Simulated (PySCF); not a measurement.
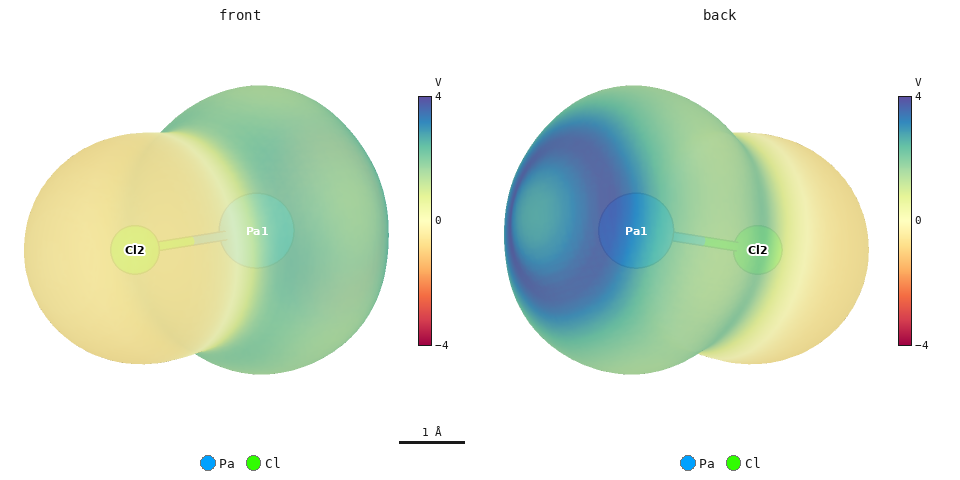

Figure. PaCl (triplet). The electrostatic potential painted on the density surface at 0.004 e/bohr³, seen from the front and from behind; red is negative and blue positive.

These are results of PBE0/ANO-RCC-VDZP, spin-free X2C-1e, Gaussian nucleus, at a bond length of 2.528 Å in PySCF 2.14.0, not measurements.

```xyz
2

Pa    0.0000    0.0000   -0.3323
Cl    0.0000    0.0000    2.1957
```

**Describe the electrostatic potential map.**

The most negative region (about −0.6 V) lies over Cl2, the most positive (about +3.8 V) over Pa1.
